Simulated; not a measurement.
# The 1T-CdI2 monolayer between two gates

Wanted: Fermi level and gate voltage of the 1T-CdI2 monolayer as it is charged.

Program: an electronic-structure code. Level of theory: plane-wave DFT, PBE-D3(BJ), built-in PAW. Results are calculated unless marked as measured.

## 1. The starting structure

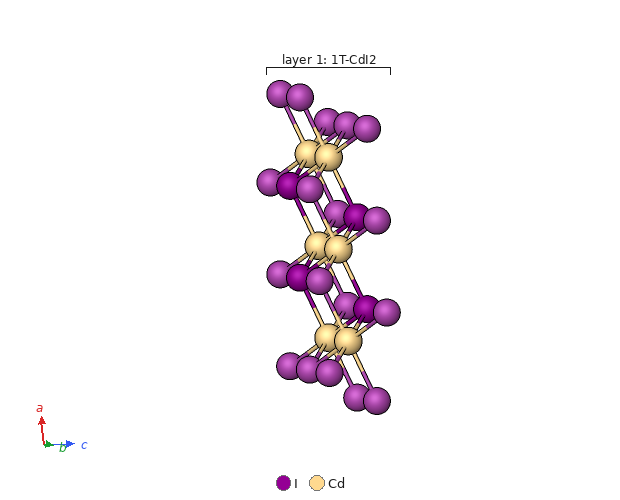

The starting structure, seen from the side, with the c axis across the page (iodine purple, cadmium orange). 2×1×1 cells are drawn. Some periodic images of atoms are drawn too.

The cell holds 3 atoms: 2 I and 1 Cd. Cell: a = 4.330 Å, b = 4.330 Å, c = 35.823 Å, α = 90.0°, β = 90.0°, γ = 120.0°. Vacuum lies along c.

## 2. Relaxing the slab

The starting cell is a guess, so the in-plane lattice and the atoms are relaxed first, with the slab cut off from its images along the normal.

Input file input.yaml:

```yaml
crystal:
  lattice:
    - [4.33, 0.0, 0.0]
    - [-2.165, 3.7498899984, 0.0]
    - [0.0, 0.0, 35.8229326579]
  atoms:
    - { symbol: I, position: [0.6666666667, 0.3333333333, 0.4661818216] }
    - { symbol: Cd, position: [0.0, 0.0, 0.5] }
    - { symbol: I, position: [0.3333333333, 0.6666666667, 0.5338181784] }
  periodic: [true, true, false]
kpoints:
  mp_grid: { grid: [12, 12, 1] }
hamiltonian:
  xc: pbe
  dispersion: d3bj
scf:
  occupations: { method: fermi_dirac, width: 0.05 }
  convergence: { dr2_threshold: 1.0e-09 }
relax:
  f_tol: 0.004
  max_steps: 90
  cell: {}
output:
  write_potential: true
  write_density: true
  volumetric_format: npy
```

Started as:

```bash
> dft run input.yaml --threads 4 --pin off --max-ram 12288MiB --backend cpu --events-out ev --progress --plain --runs-dir out
```

Numbers of over 12 decimals in the logs are rounded to 6 here.

Log:

```text
Warning: relax.cell: scf.convergence.dr2_threshold = 1e-9 eV is looser than the 1.94389585141e-10 eV advised for a relaxation that steers and ends on the stress (1e-10 eV for each atom of the cell: 3, times the square of relax.cell.stress_2d_tol = 0.05 N/m over 12.4 Å (the atoms' height at the walk's start and 5 Å past either face), 4.025e-2 GPa, over a crystal's default 0.05). What an SCF threshold leaves in a stress goes as its square root, and in the free energy as the threshold itself, and one threshold admits the most on a small cell: [figures from the program's tests cut] Set scf.convergence.dr2_threshold to 1.94389585141e-10 eV or tighter. [rest of the remark cut]
Engine: dft, aarch64-unknown-linux-gnu
Pseudopotentials: kind: paw
Pseudopotential: I, paw, valence charge 17, recommended cutoff 420 eV (normal), I.paw
Pseudopotential: Cd, paw, valence charge 20, recommended cutoff 420 eV (normal), Cd.paw
Functional definition: PBE
  parameter kappa = 0.804
  parameter beta = 0.066725
  exchange = pbe_x(kappa = kappa, mu = beta*pi^2/3)
  correlation = pbe_c(beta = beta)
Crystal: 3 atoms, lattice volume = 581.658 Å³
Basis set: ecut = 420 eV, 11417 PW (Γ), exchange–correlation on 60×60×480 points (8 copies of the dense FFT grid, shifted against one another)
Bands: 33, of which v1, the nominal top of the filled ones, is band 27 counted from 1 (26 counted from 0)
Symmetry: 12 space group operations
Space group: P-3m1 (ITA 164), of the structure as read, at distance tolerance 8.3e-5 Å
k-points: 19 of 144
Non-local potential: I, projectors of the file, l = 0: 2, l = 1: 2, l = 2: 2, l = 3: 2
Non-local potential: Cd, projectors of the file, l = 0: 3, l = 1: 2, l = 2: 2, l = 3: 1
PAW form: soft (Blöchl's): semilocal exchange-correlation on the pseudo side does not see the compensation charge
PAW one-centre angular grid: I, 590 points (default); XC on 64 Gauss nodes
PAW one-centre angular grid: Cd, 590 points (default); XC on 64 Gauss nodes
Initial density: superposition of atomic densities (neutral atoms: chi_scale 0, normalization atom), corrected by the library's trained network
Initial wavefunctions: pseudopotential atomic-orbital guess
Functional: x = pbe(κ = 0.804, μ = 0.219515), c = pbe(β = 0.066725)
SCF iter   1: F=—  HF=-23281.320350 eV  |F-HF|=—  |Δ(HF+E_count)|=         —  Δρ=6.25e-4  dr2=2.16e-3  ethr=1.77e-3  ⟨swp⟩=19.4  Hψ=5158  notcnv=0  defer=4
preconditioner: auto → Resta (q_TF=auto, 1.836 Å⁻¹)  ε∞=1.4  [insulator: Δε(μ)=2.718 eV  Ē_g=11.849 eV  σ=0.050 eV  W_gap=1.00  n_scr=74 (ndim 8)  ℏωp=7.9 eV  f_vac=0.822  D(μ)=0.00/eV (n_scr^D=0)  ε∞_Penn≈1.4  vacuum switching on, ρ_ref=1.0e-2 e/Å³]
SCF iter   2: F=—  HF=-23281.324047 eV  |F-HF|=—  |Δ(HF+E_count)|=   3.70e-3  Δρ=3.46e-4  dr2=4.88e-4  ethr=4.01e-6  ⟨swp⟩=4.0  Hψ=1872  notcnv=0  defer=32
SCF iter   3: F=—  HF=-23281.324593 eV  |F-HF|=—  |Δ(HF+E_count)|=   5.46e-4  Δρ=1.34e-4  dr2=7.40e-5  ethr=9.04e-7  ⟨swp⟩=3.1  Hψ=1386  notcnv=0  defer=32
SCF iter   4: F=—  HF=-23281.324792 eV  |F-HF|=—  |Δ(HF+E_count)|=   2.00e-4  Δρ=3.21e-5  dr2=6.40e-6  ethr=1.37e-7  ⟨swp⟩=3.1  Hψ=1177  notcnv=0  defer=32
SCF iter   5: F=—  HF=-23281.324785 eV  |F-HF|=—  |Δ(HF+E_count)|=   7.14e-6  Δρ=1.18e-5  dr2=4.77e-7  ethr=1.19e-8  ⟨swp⟩=3.9  Hψ=1467  notcnv=0  defer=32
SCF iter   6: F=—  HF=-23281.324891 eV  |F-HF|=—  |Δ(HF+E_count)|=   1.06e-4  Δρ=2.15e-6  dr2=3.06e-8  ethr=8.83e-10  ⟨swp⟩=3.0  Hψ=1312  notcnv=0  defer=32
SCF iter   7: F=—  HF=-23281.324891 eV  |F-HF|=—  |Δ(HF+E_count)|=   3.70e-8  Δρ=8.71e-7  dr2=6.58e-9  ethr=5.67e-11  ⟨swp⟩=4.2  Hψ=1571  notcnv=0  defer=32
SCF iter   8: F=-23281.324891 eV  HF=-23281.324891 eV  |F-HF|=3.04e-9  |Δ(HF+E_count)|=   6.45e-9  Δρ=1.60e-7  dr2=8.20e-11  ethr=1.85e-12  ⟨swp⟩=9.7  Hψ=4717  notcnv=0
SCF 1 converged in 8 iterations: F = -23281.324891 eV  dr2 = 8.20e-11
  greatest PAW one-centre occupation: 1.000 electrons in one spin orbital (limit 2), on the Cd atom at site 1 (counted from 0), in its partial waves of l = 0
relax step   1: F+E_penalty+E_count = -23281.32489123 eV  Δ(F+E_penalty+E_count) = +0.000e0 eV  max|allowed force component| = 3.215e0 eV/Å  Δτ_max = 0.0000 Å  P = +7.840 N/m  Ω = 581.658 Å³  fix = [c, alpha, beta]  reactions: c +0.000 N/m  (8 SCF iters, accepted)
Crystal: 3 atoms, lattice volume = 589.036 Å³
Basis set: ecut = 420 eV, 11633 PW (Γ), exchange–correlation on 60×60×480 points (8 copies of the dense FFT grid, shifted against one another)
Initial density: handed on by an earlier stage of this run
Initial wavefunctions: those handed on with the density
iter 1 solved again at ethr=2.65e-5 eV; its pass at ethr=3.10e-3 eV (dr2=1.43e-2 eV) is discarded
SCF iter   1: F=—  HF=-23282.334524 eV  |F-HF|=—  |Δ(HF+E_count)|=         —  Δρ=2.00e-3  dr2=1.37e-2  ethr=2.65e-5  ⟨swp⟩=3.6  Hψ=4855  notcnv=0
preconditioner: auto → Resta (q_TF=auto, 1.832 Å⁻¹)  ε∞=1.5  [insulator: Δε(μ)=2.839 eV  Ē_g=11.562 eV  σ=0.050 eV  W_gap=1.00  n_scr=74 (ndim 8)  ℏωp=7.8 eV  f_vac=0.812  D(μ)=0.00/eV (n_scr^D=0)  ε∞_Penn≈1.5  vacuum switching on, ρ_ref=9.7e-3 e/Å³]
SCF iter   2: F=—  HF=-23282.333396 eV  |F-HF|=—  |Δ(HF+E_count)|=   1.13e-3  Δρ=9.57e-4  dr2=2.78e-3  ethr=2.53e-5  ⟨swp⟩=2.2  Hψ=886  notcnv=0
SCF iter   3: F=—  HF=-23282.333886 eV  |F-HF|=—  |Δ(HF+E_count)|=   4.90e-4  Δρ=2.46e-4  dr2=4.23e-4  ethr=5.14e-6  ⟨swp⟩=2.5  Hψ=1117  notcnv=0
SCF iter   4: F=—  HF=-23282.333831 eV  |F-HF|=—  |Δ(HF+E_count)|=   5.49e-5  Δρ=5.15e-5  dr2=1.39e-5  ethr=7.83e-7  ⟨swp⟩=3.9  Hψ=1449  notcnv=0
SCF iter   5: F=—  HF=-23282.333836 eV  |F-HF|=—  |Δ(HF+E_count)|=   4.90e-6  Δρ=2.21e-5  dr2=2.63e-6  ethr=2.58e-8  ⟨swp⟩=3.6  Hψ=1314  notcnv=0
SCF iter   6: F=—  HF=-23282.333945 eV  |F-HF|=—  |Δ(HF+E_count)|=   1.10e-4  Δρ=6.37e-6  dr2=1.78e-7  ethr=4.87e-9  ⟨swp⟩=3.3  Hψ=1346  notcnv=0
SCF iter   7: F=—  HF=-23282.333945 eV  |F-HF|=—  |Δ(HF+E_count)|=   4.84e-8  Δρ=1.09e-6  dr2=4.39e-9  ethr=3.29e-10  ⟨swp⟩=3.1  Hψ=1130  notcnv=0
SCF iter   8: F=-23282.333945 eV  HF=-23282.333945 eV  |F-HF|=1.28e-9  |Δ(HF+E_count)|=   1.11e-8  Δρ=2.49e-7  dr2=3.49e-10  ethr=1.85e-12  ⟨swp⟩=11.7  Hψ=4324  notcnv=0
SCF 2 converged in 8 iterations: F = -23282.333945 eV  dr2 = 3.49e-10
relax step   2: F+E_penalty+E_count = -23282.33394548 eV  Δ(F+E_penalty+E_count) = -1.009e0 eV  max|allowed force component| = 1.588e0 eV/Å  Δτ_max = 0.1988 Å  P = +2.675 N/m  Ω = 589.036 Å³  energy of the carried Pulay correction = -2.628e-4 eV  fix = [c, alpha, beta]  reactions: c +0.000 N/m  (8 SCF iters, accepted)
Crystal: 3 atoms, lattice volume = 582.351 Å³
[...]
SCF iter   3: F=—  HF=-23282.716797 eV  |F-HF|=—  |Δ(HF+E_count)|=   3.68e-4  Δρ=2.67e-4  dr2=6.04e-4  ethr=6.81e-6  ⟨swp⟩=2.5  Hψ=1133  notcnv=0  defer=2
SCF iter   4: F=—  HF=-23282.716695 eV  |F-HF|=—  |Δ(HF+E_count)|=   1.03e-4  Δρ=9.76e-5  dr2=5.46e-5  ethr=1.12e-6  ⟨swp⟩=2.8  Hψ=1037  notcnv=0  defer=2
SCF iter   5: F=—  HF=-23282.716693 eV  |F-HF|=—  |Δ(HF+E_count)|=   2.25e-6  Δρ=3.45e-5  dr2=6.42e-6  ethr=1.01e-7  ⟨swp⟩=3.0  Hψ=1078  notcnv=0  defer=2
SCF iter   6: F=—  HF=-23282.716691 eV  |F-HF|=—  |Δ(HF+E_count)|=   1.65e-6  Δρ=6.62e-6  dr2=5.70e-7  ethr=1.19e-8  ⟨swp⟩=2.9  Hψ=1182  notcnv=0  defer=2
SCF iter   7: F=—  HF=-23282.716799 eV  |F-HF|=—  |Δ(HF+E_count)|=   1.08e-4  Δρ=2.48e-6  dr2=2.47e-8  ethr=1.06e-9  ⟨swp⟩=3.0  Hψ=1060  notcnv=0  defer=2
SCF iter   8: F=—  HF=-23282.716799 eV  |F-HF|=—  |Δ(HF+E_count)|=   2.33e-8  Δρ=5.40e-7  dr2=1.74e-9  ethr=4.58e-11  ⟨swp⟩=3.3  Hψ=1284  notcnv=0  defer=2
SCF iter   9: F=-23282.716799 eV  HF=-23282.716799 eV  |F-HF|=1.09e-11  |Δ(HF+E_count)|=   2.74e-9  Δρ=1.44e-7  dr2=8.76e-11  ethr=1.85e-12  ⟨swp⟩=10.5  Hψ=3842  notcnv=0
SCF 3 converged in 9 iterations: F = -23282.716799 eV  dr2 = 8.76e-11
relax step   3: F+E_penalty+E_count = -23282.71679942 eV  Δ(F+E_penalty+E_count) = -3.829e-1 eV  max|allowed force component| = 4.543e-1 eV/Å  Δτ_max = 0.1987 Å  P = +0.197 N/m  Ω = 582.351 Å³  energy of the carried Pulay correction = -2.486e-5 eV  fix = [c, alpha, beta]  reactions: c +0.000 N/m  (9 SCF iters, accepted)
[...]
relax step   4: F+E_penalty+E_count = -23282.76798921 eV  Δ(F+E_penalty+E_count) = -5.119e-2 eV  max|allowed force component| = 3.638e-2 eV/Å  Δτ_max = 0.1022 Å  P = -0.283 N/m  Ω = 570.120 Å³  energy of the carried Pulay correction = +4.181e-4 eV  fix = [c, alpha, beta]  reactions: c -0.000 N/m  (8 SCF iters, accepted)
[...]
relax step   5: F+E_penalty+E_count = -23282.77108623 eV  Δ(F+E_penalty+E_count) = -3.097e-3 eV  max|allowed force component| = 2.376e-2 eV/Å  Δτ_max = 0.0221 Å  P = -0.219 N/m  Ω = 564.197 Å³  energy of the carried Pulay correction = +6.361e-4 eV  fix = [c, alpha, beta]  reactions: c -0.000 N/m  (7 SCF iters, accepted)
[...]
relax step   6: F+E_penalty+E_count = -23282.77211504 eV  Δ(F+E_penalty+E_count) = -1.029e-3 eV  max|allowed force component| = 2.440e-2 eV/Å  Δτ_max = 0.0017 Å  P = +0.027 N/m  Ω = 559.207 Å³  energy of the carried Pulay correction = +8.217e-4 eV  fix = [c, alpha, beta]  reactions: c +0.000 N/m  (6 SCF iters, accepted)
[...]
relax step   7: F+E_penalty+E_count = -23282.77226154 eV  Δ(F+E_penalty+E_count) = -1.465e-4 eV  max|allowed force component| = 5.217e-4 eV/Å  Δτ_max = 0.0056 Å  P = -0.003 N/m  Ω = 558.756 Å³  energy of the carried Pulay correction = +8.386e-4 eV  fix = [c, alpha, beta]  reactions: c -0.000 N/m  (6 SCF iters, accepted)
Initial wavefunctions: pseudopotential atomic-orbital guess (no wavefunctions were taken with the density)
iter 1 solved again at ethr=8.99e-7 eV; its pass at ethr=3.10e-3 eV (dr2=4.86e-4 eV) is discarded
SCF iter   1: F=—  HF=-23282.771617 eV  |F-HF|=—  |Δ(HF+E_count)|=         —  Δρ=2.82e-5  dr2=7.55e-7  ethr=8.99e-7  ⟨swp⟩=4.9  Hψ=6883  notcnv=0
eigensolver tolerance schedule: the retry pair's looser diagonalisation over-reported the residual by 642.05 of it (diagonalisation noise at 0.23 of the residual, at the tolerance the schedule requests for it); recorded, not acted on — ethr = c·dr2/N_el stays at c = 1.0e-1
preconditioner: auto → Resta (q_TF=auto, 1.848 Å⁻¹)  ε∞=1.5  [insulator: Δε(μ)=2.446 eV  Ē_g=11.240 eV  σ=0.050 eV  W_gap=1.00  n_scr=74 (ndim 8)  ℏωp=8.0 eV  f_vac=0.795  D(μ)=0.00/eV (n_scr^D=0)  ε∞_Penn≈1.5  vacuum switching on, ρ_ref=9.2e-3 e/Å³]
SCF iter   2: F=—  HF=-23282.771485 eV  |F-HF|=—  |Δ(HF+E_count)|=   1.32e-4  Δρ=1.27e-5  dr2=2.03e-7  ethr=1.40e-9  ⟨swp⟩=4.1  Hψ=1531  notcnv=0
SCF iter   3: F=—  HF=-23282.771485 eV  |F-HF|=—  |Δ(HF+E_count)|=   1.65e-7  Δρ=4.23e-6  dr2=3.13e-8  ethr=3.75e-10  ⟨swp⟩=3.2  Hψ=1153  notcnv=0
SCF iter   4: F=—  HF=-23282.771485 eV  |F-HF|=—  |Δ(HF+E_count)|=   6.81e-9  Δρ=6.21e-7  dr2=2.20e-9  ethr=5.80e-11  ⟨swp⟩=2.7  Hψ=1256  notcnv=0
SCF iter   5: F=-23282.771485 eV  HF=-23282.771485 eV  |F-HF|=4.22e-10  |Δ(HF+E_count)|=  8.15e-10  Δρ=2.75e-7  dr2=2.29e-10  ethr=1.85e-12  ⟨swp⟩=21.8  Hψ=4965  notcnv=0
SCF 8 converged in 5 iterations: F = -23282.771485 eV  dr2 = 2.29e-10
relax step   8: F+E_penalty+E_count = -23282.77148537 eV  Δ(F+E_penalty+E_count) = +7.762e-4 eV  max|allowed force component| = 5.727e-4 eV/Å  Δτ_max = 0.0000 Å  P = -0.005 N/m  Ω = 558.756 Å³  fix = [c, alpha, beta]  reactions: c -0.000 N/m  stress off target by 4.83e-3 N/m on what of the cell is left free  SCF on the basis re-selected at this cell (its energy is not comparable with the rows above)  (5 SCF iters)
basis re-selected at this cell: Δ(F+E_penalty+E_count) = +7.762e-4 eV, ΔP = -0.002 N/m vs the last step (what re-selecting the basis moved, of the pressure what is left beyond the Pulay correction that the steps carried, after the strain that the cell walked since its last selection, with what the two solves' SCF thresholds leave and, on support functions, any second-order correction that the steps lacked; it is no m [...]
SCF converged after 5 iterations
Free energy (F): -23282.771485 eV
Harris-Foulkes:  -23282.771485 eV  (|F-HF|=4.22e-10)
Internal energy: -23282.771485 eV  (E = F + TS)
E sigma→0 (E₀):  -23282.771485 eV
Fermi energy:    -5.024812 eV
--- Per-component energies (eV) ---
  E_band       = -1929.515116
  E_kinetic    = 881.620299
  E_local      = -130419.538913  (includes V_loc(G=0)·N_el)
  E_nonlocal   = -147.260754
  E_hartree    = 64803.795602
  E_xc         = -431.810320
  E_vxc        = -477.361638  (∫ρ·V_xc dr)
  E_paw        = -13716.610581  (= ΣΔE_a)
  E_vpaw       = -1374.563149  (= ΣTr[D̂ρ^β])
  E_aug_tail   = 0.000021  (compensation charges beyond the density's cutoff)
  E_ewald      = 55747.779594
  E_disp       = -0.746433  (pairwise vdW)
  E_smearing   = -0.000000  (= −TS)
  E_closure    = -0.000000  (closes the sum)
  Σ components = -23282.771485   (vs F -23282.771485, Δ=0.00e0)
--- Forces (eV/Å), atoms counted from 1 ---
  atom   1  I      0.00000000     0.00000000    -0.00057267
  atom   2  Cd    -0.00000000    -0.00000000     0.00000000
  atom   3  I      0.00000000     0.00000000     0.00057267
  max |Σ_I F_I| component: 2.31e-18 eV/Å
--- 2D stress c σ (N/m, compression-positive) ---
       -0.004825       0.000000       0.000000
        0.000000      -0.004825       0.000000
        0.000000       0.000000      -0.000000
  P = ½ c Tr σ = -0.0048 N/m
--- Band table (eV; the first three rows and the last of 19) ---
  k-point 0: bands = [... 23 lower, -6.5587, -6.5587, -6.2815, -6.2815, -3.3981, -1.7288 (-1.7288°), -0.4086 (-0.4096°), -0.3224, ... 2 higher]
  k-point 1: bands = [... 23 lower, -6.8586, -6.6581, -6.4916, -6.2784, -3.1944, -1.4389 (-1.4389°), -0.4925 (-0.4927°), -0.3551 (-0.3559°), ... 2 higher]
  k-point 2: bands = [... 23 lower, -7.0730, -6.9603, -6.8825, -6.3053, -2.9181, -1.1225 (-1.1225°), -0.4582 (-0.4582°), -0.2112 (-0.2116°), ... 2 higher]
  k-point 18: bands = [... 23 lower, -8.5790, -8.3065, -6.9095, -6.9095, -3.2113, -0.2040, -0.2040, 1.2954, ... 2 higher]
  ° read free of the cell's end (the report's vacuum.weakly_bound_levels)
--- Relaxed structure (7 steps of the walk, 7 accepted, 1 SCFs on fresh bases) ---
  F+E_penalty+E_count = -23282.77148537 eV   max|allowed force component| = 5.727e-4 eV/Å   (the final SCF, on the basis selected at the relaxed cell)
  cell:  # Å, volume = 558.7561 Å³
    - [4.243901, 0, 0]
    - [-2.121951, 3.675326, 0]
    - [0, 0, 35.8229326579]
  atoms:
    - { symbol: I, position: [0.666667, 0.333333, 0.451511] }
    - { symbol: Cd, position: [0, 0, 0.500000] }
    - { symbol: I, position: [0.333333, 0.666667, 0.548489] }
```

Wall time 33 s (4 threads of Arm Neoverse V2, shared host); peak memory 1 GiB.

Step by step:

```tsv
step	energy less that of the first step (eV)	largest force component (eV/Å)	volume (Å³)
1	0.0000	3.2149	581.66
2	-1.0091	1.5880	589.04
3	-1.3919	0.4543	582.35
4	-1.4431	0.0364	570.12
5	-1.4462	0.0238	564.20
6	-1.4472	0.0244	559.21
7	-1.4474	0.0005	558.76
8*	-1.4466	0.0006	558.76
```

Relaxation steps marked * repeat the geometry before them on a plane-wave basis chosen anew for their cell, so energy and pressure can jump there.

Forces are held to the 12 operations that the run works with; a distortion that breaks them can't arise in this run.

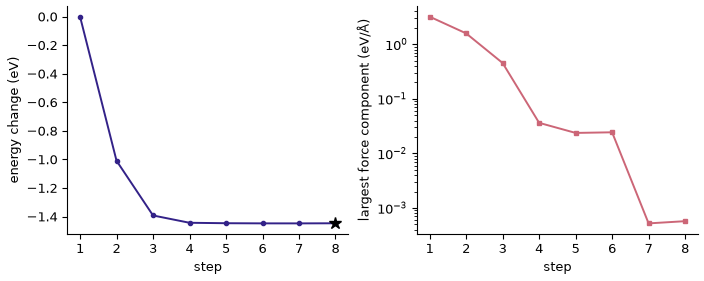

Energy and largest force along the relaxation. Stars mark steps on a basis chosen anew.

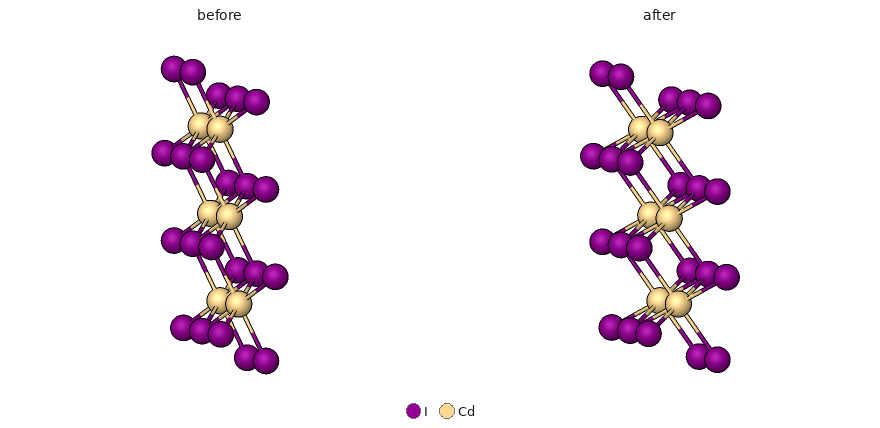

Before and after, at one scale.

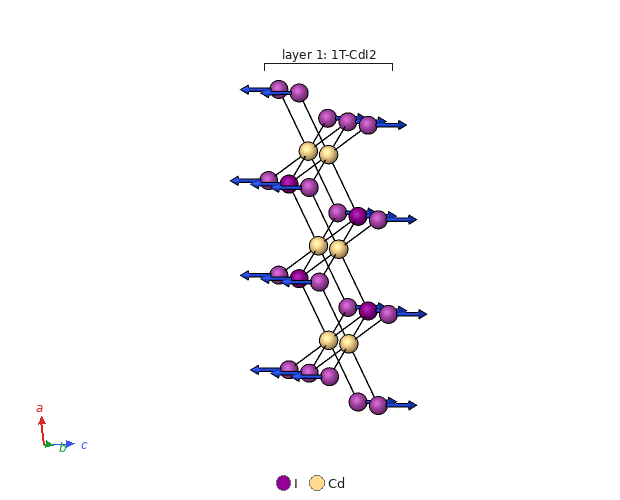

Displacements in the relaxation, exaggerated, measured against the changing cell; the longest in the cell stands for 0.53 Å. 2×1×1 cells are drawn. Some periodic images of atoms are drawn too.

```tsv
cell as run	before	after	change
a (Å)	4.330	4.244	-2.0 %
b (Å)	4.330	4.244	-2.0 %
```

The atoms that moved most (Å, along periodic axes as changes of fractional coordinates times the final cell, across vacuum about the mean position):

```tsv
atom	dx	dy	dz	length
I3	0.000	0.000	0.526	0.526
I1	0.000	0.000	-0.526	0.526
```

The relaxed structure:

```cif
data_structure
_symmetry_space_group_name_H-M 'P 1'
_symmetry_Int_Tables_number 1
_cell_length_a 4.2439
_cell_length_b 4.2439
_cell_length_c 35.8229
_cell_angle_alpha 90.000
_cell_angle_beta 90.000
_cell_angle_gamma 120.000
_cell_volume 558.76
loop_
_atom_site_label
_atom_site_type_symbol
_atom_site_fract_x
_atom_site_fract_y
_atom_site_fract_z
_atom_site_occupancy
I1 I 0.66667 0.33333 0.45151 1
Cd2 Cd 0.00000 0.00000 0.50000 1
I3 I 0.33333 0.66667 0.54849 1
```

Numbers from this step:

| Property | Result |
| --- | --- |
| gap on the k-mesh | 2.446 eV |

The lattice constant a goes from 4.330 to 4.244 Å.

(Part 1 of 3 ends here.)

[Logs are printed without paths, hosts, clocks, repeated set-up lines and the standing remarks that a program may print on its own settings, such as how far it seeks lower states.]

[Hosts, paths, dates, database ids (printed as entryN), source tags and the programs' standing remarks are cut or masked in the printed files.]

[Maps of the electrostatic potential energy from the program leave out the sawtooth potential of an applied field or a dipole correction, so their vacuum need not be flat; planar profiles and work functions include it.]
